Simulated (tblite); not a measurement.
## Geometry relaxation, with input and output: C5H12O2Si (part 1 of 2)

System: C5H12O2Si, SMILES CCCCC(=O)O[SiH3].
Method: GFN2-xTB geometry optimisation, gas phase (tblite 0.8.0).

It belongs to a series of runs on one base structure; here: H on C replaced by nPr.

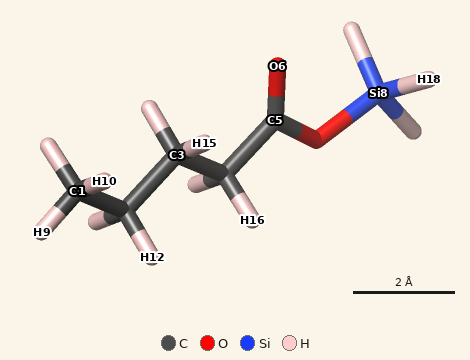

The input geometry (stick view, seen at a tilt; atoms are numbered from 1 in the order of the input).

## The input
```
{"job": {"kind": "relax", "xc": "GFN2-xTB", "basis": "xTB"}, "charge": 0, "multiplicity": 1}
C     -3.440100     0.566500     0.207900
C     -2.300400    -0.170200    -0.455000
C     -0.935900     0.318600     0.072100
C      0.210300    -0.420100    -0.599100
C      1.555700     0.051100    -0.084800
O      1.716800     0.934100     0.735900
O      2.538800    -0.646300    -0.717100
Si     4.153100    -0.392100    -0.414200
H     -4.399800     0.194800    -0.172200
H     -3.444000     0.429400     1.299000
H     -3.395600     1.640500    -0.002800
H     -2.402800    -1.250400    -0.241600
H     -2.357300    -0.040700    -1.521900
H     -0.843400     1.396600    -0.130400
H     -0.897600     0.204100     1.159400
H      0.126100    -1.497300    -0.360400
H      0.177300    -0.276400    -1.672500
H      4.464500    -0.693200     1.001000
H      4.932900    -1.327200    -1.257000
H      4.536100     0.988900    -0.783800
```

The first line tells a small driver script what to run in tblite; the rest is the geometry in Å.

Machine: 1 CPU thread, shared host.

Launched with:
```bash
OMP_NUM_THREADS=1 python <driver script> task.json out
```

## The program's output
```
step      E/eV     max force
  0    -728.10218    1.897
  1    -728.17626    1.664
  2    -728.20657    0.540
  3    -728.22282    0.373
  4    -728.23295    0.331
  5    -728.23989    0.290
  6    -728.25309    0.323
  7    -728.26061    0.265
  8    -728.26513    0.128
  9    -728.26801    0.123
 10    -728.27090    0.135
 11    -728.27361    0.130
 12    -728.27563    0.085
 13    -728.27677    0.066
 14    -728.27741    0.047
 15    -728.27780    0.042
 16    -728.27806    0.039
 17    -728.27824    0.036
 18    -728.27837    0.034
 19    -728.27849    0.029
 20    -728.27858    0.023
 21    -728.27866    0.021
 22    -728.27873    0.017
 23    -728.27877    0.012
 24    -728.27881    0.014
 25    -728.27883    0.014
 26    -728.27886    0.013
 27    -728.27890    0.013
 28    -728.27892    0.011
 29    -728.27894    0.012
 30    -728.27896    0.012
 31    -728.27898    0.009
```

## Trajectory as extended XYZ (Å, eV, eV/Å), 24 of the 32 frames kept, from step=0 to step=31
```
20
Properties=species:S:1:pos:R:3:forces:R:3 step=0 energy=-728.10218
C    -3.4401    0.5665    0.2079   -0.6760   0.2480   0.2590
C    -2.3004   -0.1702   -0.4550    0.4730  -0.4570   0.7750
C    -0.9359    0.3186    0.0721   -0.5580   0.3770  -0.2160
C     0.2103   -0.4201   -0.5991    0.0530  -0.2310   0.8610
C     1.5557    0.0511   -0.0848    0.1130   0.4210   0.0620
O     1.7168    0.9341    0.7359    0.2570  -1.4320  -1.2170
O     2.5388   -0.6463   -0.7171   -0.1270   0.8000   0.8260
Si    4.1531   -0.3921   -0.4142    0.7620   0.1190   0.1530
H    -4.3998    0.1948   -0.1722    0.1970   0.0970   0.0930
H    -3.4440    0.4294    1.2990    0.1110   0.0390  -0.3830
H    -3.3956    1.6405   -0.0028    0.0520  -0.2310   0.0710
H    -2.4028   -1.2504   -0.2416    0.0810   0.3400  -0.0910
H    -2.3573   -0.0407   -1.5219    0.0480   0.0890  -0.4680
H    -0.8434    1.3966   -0.1304    0.0010  -0.2480   0.0250
H    -0.8976    0.2041    1.1594    0.0600  -0.1100  -0.1510
H     0.1261   -1.4973   -0.3604    0.1220   0.3300  -0.3080
H     0.1773   -0.2764   -1.6725    0.0630  -0.1160  -0.2070
H     4.4645   -0.6932    1.0010   -0.2220   0.1280  -0.3170
H     4.9329   -1.3272   -1.2570   -0.5730   0.1430   0.1000
H     4.5361    0.9889   -0.7838   -0.2400  -0.3080   0.1320
20
Properties=species:S:1:pos:R:3:forces:R:3 step=1 energy=-728.17626
C    -3.4498    0.5701    0.2116   -0.0930  -0.0110   0.0390
C    -2.2936   -0.1768   -0.4439   -0.0850   0.1330   0.0030
C    -0.9439    0.3240    0.0690   -0.1380   0.0110   0.1030
C     0.2111   -0.4234   -0.5868   -0.0730   0.1150   0.0910
C     1.5573    0.0571   -0.0839   -0.3480  -1.1220  -1.1790
O     1.7205    0.9136    0.7186    0.5100   0.5310   0.5500
O     2.5370   -0.6349   -0.7053    0.3390   0.4430   0.4610
Si    4.1640   -0.3904   -0.4120    0.3180   0.0930   0.1090
H    -4.3969    0.1962   -0.1708   -0.0310   0.0170   0.0130
H    -3.4424    0.4299    1.2935    0.0450   0.0350  -0.1160
H    -3.3949    1.6372   -0.0018    0.0370  -0.0780   0.0390
H    -2.4017   -1.2455   -0.2429    0.0770   0.0210   0.0240
H    -2.3566   -0.0394   -1.5285    0.0760  -0.0030   0.0740
H    -0.8434    1.3930   -0.1300   -0.0190  -0.0220  -0.0430
H    -0.8967    0.2025    1.1573    0.0260  -0.0480  -0.1470
H     0.1279   -1.4926   -0.3648    0.0860   0.0600  -0.1720
H     0.1782   -0.2781   -1.6755    0.0770  -0.1620   0.2030
H     4.4613   -0.6914    0.9964   -0.1590   0.0990  -0.1680
H     4.9247   -1.3251   -1.2556   -0.4790   0.0510   0.0180
H     4.5327    0.9845   -0.7819   -0.1700  -0.1640   0.0970
20
Properties=species:S:1:pos:R:3:forces:R:3 step=3 energy=-728.22282
C    -3.4544    0.5704    0.2130    0.0470  -0.0410  -0.0850
C    -2.2955   -0.1740   -0.4415   -0.1220   0.0540  -0.0730
C    -0.9495    0.3258    0.0713    0.0260  -0.0010  -0.0230
C     0.2069   -0.4213   -0.5825   -0.0760  -0.0100  -0.1190
C     1.5529    0.0440   -0.1011    0.1280   0.1100   0.1170
O     1.7338    0.9070    0.7144    0.1020  -0.0950  -0.0870
O     2.5489   -0.6202   -0.6898    0.3040  -0.0660  -0.0530
Si    4.1770   -0.3859   -0.4069    0.0380   0.1080   0.1100
H    -4.3980    0.1969   -0.1702   -0.1080  -0.0070  -0.0090
H    -3.4405    0.4311    1.2893    0.0160   0.0070   0.0600
H    -3.3935    1.6342   -0.0002    0.0120   0.0220   0.0160
H    -2.3987   -1.2437   -0.2423    0.0530   0.0190   0.0310
H    -2.3538   -0.0391   -1.5275    0.0530   0.0080   0.0920
H    -0.8441    1.3918   -0.1314   -0.0250   0.0410  -0.0270
H    -0.8957    0.2005    1.1526    0.0070  -0.0350   0.0460
H     0.1309   -1.4902   -0.3717    0.0200  -0.0500  -0.0900
H     0.1806   -0.2841   -1.6697    0.0040  -0.1040   0.0770
H     4.4553   -0.6877    0.9905   -0.0620   0.0460   0.0730
H     4.9060   -1.3237   -1.2554   -0.3550  -0.0720  -0.0910
H     4.5262    0.9787   -0.7784   -0.0630   0.0680   0.0350
20
Properties=species:S:1:pos:R:3:forces:R:3 step=4 energy=-728.23295
C    -3.4544    0.5694    0.2111   -0.0730   0.0110   0.0100
C    -2.2993   -0.1717   -0.4429    0.0580  -0.0660   0.0510
C    -0.9503    0.3262    0.0714   -0.0070   0.0160  -0.0470
C     0.2036   -0.4209   -0.5845    0.1250  -0.0650   0.0480
C     1.5550    0.0430   -0.1029    0.1630  -0.0580  -0.0260
O     1.7403    0.9028    0.7110    0.0570   0.0880   0.0790
O     2.5604   -0.6178   -0.6868    0.0100  -0.1030  -0.1040
Si    4.1816   -0.3817   -0.4026    0.0300   0.0590   0.0630
H    -4.4012    0.1969   -0.1703   -0.0570   0.0140   0.0100
H    -3.4396    0.4317    1.2897    0.0110   0.0010  -0.0010
H    -3.3928    1.6340    0.0006    0.0000   0.0190   0.0060
H    -2.3965   -1.2428   -0.2413    0.0310   0.0450   0.0150
H    -2.3516   -0.0389   -1.5247    0.0250   0.0270  -0.0430
H    -0.8449    1.3925   -0.1325   -0.0210   0.0260  -0.0110
H    -0.8952    0.1990    1.1525    0.0000  -0.0260   0.0400
H     0.1322   -1.4908   -0.3761    0.0020  -0.0440  -0.0610
H     0.1814   -0.2886   -1.6659   -0.0190  -0.0510  -0.1130
H     4.4520   -0.6855    0.9908   -0.0170   0.0310   0.1660
H     4.8913   -1.3252   -1.2578   -0.3040  -0.0840  -0.0990
H     4.5227    0.9789   -0.7764   -0.0140   0.1590   0.0170
20
Properties=species:S:1:pos:R:3:forces:R:3 step=5 energy=-728.23989
C    -3.4556    0.5688    0.2103   -0.0970   0.0370   0.0400
C    -2.3010   -0.1708   -0.4432    0.1220  -0.0920   0.0910
C    -0.9509    0.3264    0.0713    0.0200   0.0240  -0.0450
C     0.2037   -0.4214   -0.5850    0.1990  -0.0670   0.0910
C     1.5592    0.0417   -0.1044    0.1350  -0.1070  -0.0660
O     1.7457    0.9007    0.7094    0.0390   0.1250   0.1110
O     2.5681   -0.6176   -0.6863   -0.1390  -0.1030  -0.1100
Si    4.1856   -0.3779   -0.3985    0.0150   0.0290   0.0310
H    -4.4043    0.1972   -0.1702   -0.0210   0.0250   0.0210
H    -3.4388    0.4321    1.2898    0.0010  -0.0040  -0.0230
H    -3.3923    1.6341    0.0013   -0.0110   0.0070   0.0000
H    -2.3945   -1.2417   -0.2403    0.0130   0.0330   0.0090
H    -2.3497   -0.0382   -1.5235    0.0070   0.0300  -0.0950
H    -0.8458    1.3935   -0.1335   -0.0160  -0.0030   0.0020
H    -0.8949    0.1976    1.1527   -0.0030  -0.0130   0.0220
H     0.1332   -1.4921   -0.3800   -0.0020  -0.0380  -0.0320
H     0.1817   -0.2926   -1.6653   -0.0210  -0.0190  -0.1640
H     4.4494   -0.6833    0.9938    0.0080   0.0280   0.1970
H     4.8760   -1.3276   -1.2610   -0.2620  -0.0820  -0.0940
H     4.5201    0.9817   -0.7748    0.0130   0.1900   0.0130
20
Properties=species:S:1:pos:R:3:forces:R:3 step=7 energy=-728.26061
C    -3.4621    0.5685    0.2092    0.0140   0.0350   0.0430
C    -2.3011   -0.1697   -0.4421    0.1440  -0.0410   0.0490
C    -0.9481    0.3271    0.0703    0.1050  -0.0210  -0.0210
C     0.2137   -0.4249   -0.5856    0.1260  -0.0190   0.0320
C     1.5792    0.0353   -0.1085   -0.0750  -0.0840  -0.0640
O     1.7662    0.8964    0.7060    0.0290   0.0260   0.0220
O     2.5856   -0.6231   -0.6910   -0.2630  -0.0220  -0.0280
Si    4.1982   -0.3637   -0.3835   -0.0930  -0.0370  -0.0410
H    -4.4157    0.1996   -0.1684    0.0860   0.0410   0.0390
H    -3.4367    0.4331    1.2891   -0.0380  -0.0150  -0.0340
H    -3.3918    1.6348    0.0033   -0.0440  -0.0150  -0.0150
H    -2.3873   -1.2385   -0.2359   -0.0290  -0.0280  -0.0080
H    -2.3430   -0.0350   -1.5230   -0.0290   0.0030  -0.0790
H    -0.8495    1.3962   -0.1367    0.0320  -0.0740   0.0320
H    -0.8939    0.1929    1.1530    0.0150   0.0310  -0.0400
H     0.1367   -1.4993   -0.3941    0.0210   0.0240   0.0620
H     0.1821   -0.3067   -1.6697    0.0280   0.0590  -0.0780
H     4.4414   -0.6741    1.0152    0.0450   0.0530   0.0990
H     4.8086   -1.3403   -1.2772   -0.1220  -0.0160  -0.0190
H     4.5122    1.0021   -0.7680    0.0470   0.1010   0.0490
20
Properties=species:S:1:pos:R:3:forces:R:3 step=8 energy=-728.26513
C    -3.4626    0.5690    0.2096    0.0840   0.0040   0.0070
C    -2.2981   -0.1702   -0.4414    0.0650  -0.0040  -0.0100
C    -0.9444    0.3264    0.0696    0.0710  -0.0410  -0.0120
C     0.2189   -0.4262   -0.5858   -0.0040   0.0050  -0.0260
C     1.5827    0.0334   -0.1091   -0.1060  -0.0130  -0.0200
O     1.7709    0.8959    0.7055    0.0280  -0.0430  -0.0370
O     2.5835   -0.6261   -0.6940   -0.1250  -0.0010   0.0040
Si    4.1981   -0.3614   -0.3811   -0.1250  -0.0140  -0.0210
H    -4.4165    0.2010   -0.1672    0.0910   0.0260   0.0260
H    -3.4373    0.4329    1.2886   -0.0350  -0.0130  -0.0070
H    -3.3928    1.6349    0.0034   -0.0360  -0.0060  -0.0140
H    -2.3864   -1.2386   -0.2350   -0.0230  -0.0270  -0.0120
H    -2.3422   -0.0343   -1.5244   -0.0200  -0.0130  -0.0100
H    -0.8496    1.3953   -0.1367    0.0540  -0.0600   0.0240
H    -0.8934    0.1927    1.1525    0.0330   0.0280  -0.0370
H     0.1378   -1.5007   -0.3955    0.0360   0.0340   0.0670
H     0.1828   -0.3085   -1.6725    0.0520   0.0560   0.0030
H     4.4409   -0.6708    1.0230    0.0290   0.0700  -0.0010
H     4.7907   -1.3438   -1.2816   -0.0950   0.0070   0.0040
H     4.5118    1.0097   -0.7654    0.0270   0.0060   0.0720
20
Properties=species:S:1:pos:R:3:forces:R:3 step=9 energy=-728.26801
C    -3.4611    0.5694    0.2100    0.1050  -0.0130  -0.0140
C    -2.2950   -0.1707   -0.4412   -0.0040   0.0130  -0.0410
C    -0.9410    0.3251    0.0688    0.0160  -0.0390  -0.0060
C     0.2216   -0.4268   -0.5864   -0.0850   0.0150  -0.0510
C     1.5823    0.0323   -0.1095   -0.0820   0.0330   0.0100
O     1.7733    0.8952    0.7048    0.0170  -0.0680  -0.0550
O     2.5793   -0.6281   -0.6959   -0.0130  -0.0020   0.0100
Si    4.1949   -0.3607   -0.3805   -0.1220   0.0120   0.0040
H    -4.4150    0.2023   -0.1661    0.0790   0.0060   0.0070
H    -3.4383    0.4325    1.2883   -0.0190  -0.0090   0.0150
H    -3.3941    1.6349    0.0030   -0.0170   0.0050  -0.0110
H    -2.3865   -1.2393   -0.2348   -0.0110  -0.0150  -0.0150
H    -2.3423   -0.0342   -1.5254   -0.0060  -0.0220   0.0340
H    -0.8485    1.3937   -0.1361    0.0660  -0.0330   0.0090
H    -0.8924    0.1932    1.1516    0.0470   0.0140  -0.0220
H     0.1390   -1.5008   -0.3946    0.0420   0.0250   0.0540
H     0.1841   -0.3079   -1.6743    0.0590   0.0420   0.0420
H     4.4415   -0.6678    1.0271    0.0100   0.0780  -0.0680
H     4.7805   -1.3455   -1.2837   -0.0860   0.0170   0.0140
H     4.5125    1.0138   -0.7627    0.0050  -0.0590   0.0830
20
Properties=species:S:1:pos:R:3:forces:R:3 step=11 energy=-728.27361
C    -3.4534    0.5698    0.2105    0.0280  -0.0080  -0.0090
C    -2.2893   -0.1720   -0.4420   -0.0820   0.0130  -0.0260
C    -0.9353    0.3214    0.0667   -0.0800   0.0090   0.0080
C     0.2226   -0.4277   -0.5892   -0.0870   0.0090  -0.0240
C     1.5779    0.0305   -0.1117    0.0210   0.0490   0.0250
O     1.7791    0.8914    0.7018   -0.0330  -0.0170  -0.0110
O     2.5702   -0.6321   -0.6990    0.0740  -0.0280  -0.0160
Si    4.1827   -0.3583   -0.3788   -0.0410   0.0180   0.0150
H    -4.4071    0.2047   -0.1638    0.0310  -0.0410  -0.0370
H    -3.4408    0.4313    1.2884    0.0370   0.0040   0.0300
H    -3.3970    1.6352    0.0018    0.0430   0.0170   0.0020
H    -2.3872   -1.2407   -0.2356    0.0130   0.0060  -0.0160
H    -2.3426   -0.0352   -1.5261    0.0190  -0.0210   0.0410
H    -0.8421    1.3888   -0.1348    0.0600   0.0300  -0.0260
H    -0.8875    0.1944    1.1490    0.0520  -0.0270   0.0180
H     0.1440   -1.4996   -0.3901    0.0270  -0.0140   0.0070
H     0.1901   -0.3046   -1.6761    0.0330   0.0050   0.0280
H     4.4428   -0.6570    1.0305   -0.0220   0.0670  -0.1090
H     4.7542   -1.3476   -1.2869   -0.0630   0.0300   0.0280
H     4.5135    1.0178   -0.7521   -0.0290  -0.1000   0.0730
20
Properties=species:S:1:pos:R:3:forces:R:3 step=12 energy=-728.27563
C    -3.4499    0.5700    0.2107   -0.0320   0.0070   0.0080
C    -2.2886   -0.1723   -0.4426   -0.0600   0.0050   0.0050
C    -0.9350    0.3203    0.0660   -0.0630   0.0290   0.0090
C     0.2212   -0.4279   -0.5904   -0.0220  -0.0010   0.0090
C     1.5764    0.0300   -0.1131    0.0390   0.0200   0.0120
O     1.7815    0.8894    0.7003   -0.0480   0.0240   0.0220
O     2.5682   -0.6338   -0.7001    0.0280  -0.0280  -0.0250
Si    4.1772   -0.3568   -0.3775   -0.0030  -0.0060  -0.0050
H    -4.4031    0.2048   -0.1636    0.0050  -0.0500  -0.0460
H    -3.4408    0.4309    1.2888    0.0560   0.0090   0.0200
H    -3.3971    1.6356    0.0015    0.0610   0.0130   0.0080
H    -2.3870   -1.2411   -0.2363    0.0130   0.0060  -0.0130
H    -2.3421   -0.0361   -1.5256    0.0180  -0.0120   0.0100
H    -0.8380    1.3873   -0.1349    0.0400   0.0390  -0.0310
H    -0.8841    0.1942    1.1481    0.0380  -0.0360   0.0240
H     0.1468   -1.4994   -0.3884    0.0110  -0.0230  -0.0110
H     0.1935   -0.3033   -1.6762    0.0090  -0.0060  -0.0020
H     4.4426   -0.6506    1.0294   -0.0220   0.0480  -0.0670
H     4.7403   -1.3478   -1.2877   -0.0390   0.0230   0.0220
H     4.5130    1.0171   -0.7458   -0.0290  -0.0610   0.0510
20
Properties=species:S:1:pos:R:3:forces:R:3 step=13 energy=-728.27677
C    -3.4487    0.5702    0.2110   -0.0540   0.0130   0.0150
C    -2.2894   -0.1723   -0.4427   -0.0180   0.0020   0.0240
C    -0.9359    0.3202    0.0659   -0.0170   0.0290   0.0070
C     0.2200   -0.4280   -0.5909    0.0240  -0.0060   0.0240
C     1.5762    0.0299   -0.1138    0.0220  -0.0060   0.0020
O     1.7821    0.8885    0.6997   -0.0440   0.0390   0.0310
O     2.5677   -0.6351   -0.7009   -0.0230  -0.0130  -0.0180
Si    4.1744   -0.3560   -0.3769    0.0060  -0.0240  -0.0220
H    -4.4008    0.2039   -0.1644   -0.0110  -0.0430  -0.0400
H    -3.4397    0.4309    1.2894    0.0550   0.0110   0.0090
H    -3.3960    1.6360    0.0015    0.0600   0.0060   0.0100
H    -2.3866   -1.2411   -0.2369    0.0080   0.0040  -0.0070
H    -2.3415   -0.0367   -1.5252    0.0110  -0.0040  -0.0110
H    -0.8351    1.3872   -0.1355    0.0190   0.0290  -0.0250
H    -0.8815    0.1933    1.1480    0.0210  -0.0300   0.0150
H     0.1487   -1.4996   -0.3879   -0.0010  -0.0180  -0.0190
H     0.1956   -0.3028   -1.6763   -0.0070  -0.0110  -0.0160
H     4.4420   -0.6460    1.0275   -0.0160   0.0300  -0.0160
H     4.7315   -1.3475   -1.2878   -0.0140   0.0050   0.0060
H     4.5120    1.0156   -0.7412   -0.0200  -0.0120   0.0310
20
Properties=species:S:1:pos:R:3:forces:R:3 step=15 energy=-728.27780
C    -3.4499    0.5707    0.2116   -0.0110  -0.0020   0.0000
C    -2.2907   -0.1718   -0.4421    0.0290   0.0050   0.0110
C    -0.9369    0.3213    0.0662    0.0320   0.0030   0.0000
C     0.2199   -0.4282   -0.5906    0.0170  -0.0050   0.0070
C     1.5767    0.0301   -0.1137   -0.0260  -0.0080   0.0040
O     1.7805    0.8891    0.7002   -0.0170   0.0110   0.0050
O     2.5665   -0.6364   -0.7022   -0.0360   0.0190   0.0110
Si    4.1722   -0.3565   -0.3774   -0.0090  -0.0170  -0.0170
H    -4.3999    0.2012   -0.1669   -0.0110  -0.0110  -0.0100
H    -3.4363    0.4315    1.2903    0.0250   0.0090  -0.0060
H    -3.3922    1.6365    0.0020    0.0290  -0.0070   0.0090
H    -2.3859   -1.2411   -0.2376    0.0020   0.0050   0.0030
H    -2.3405   -0.0375   -1.5251    0.0010   0.0040  -0.0040
H    -0.8321    1.3885   -0.1372   -0.0010  -0.0010  -0.0040
H    -0.8787    0.1913    1.1484    0.0030  -0.0060  -0.0060
H     0.1499   -1.5006   -0.3884   -0.0080   0.0010  -0.0160
H     0.1968   -0.3032   -1.6765   -0.0120  -0.0110   0.0010
H     4.4406   -0.6413    1.0256   -0.0100   0.0110   0.0250
H     4.7245   -1.3474   -1.2879    0.0140  -0.0260  -0.0220
H     4.5103    1.0142   -0.7363   -0.0120   0.0270   0.0090
```

The GFN2-xTB geometry optimisation behind this (20 atoms in its input) took 0.36 s of wall time on one thread of Arm Neoverse N1, with a peak memory of 0.18 GiB. The machine was shared with other jobs.
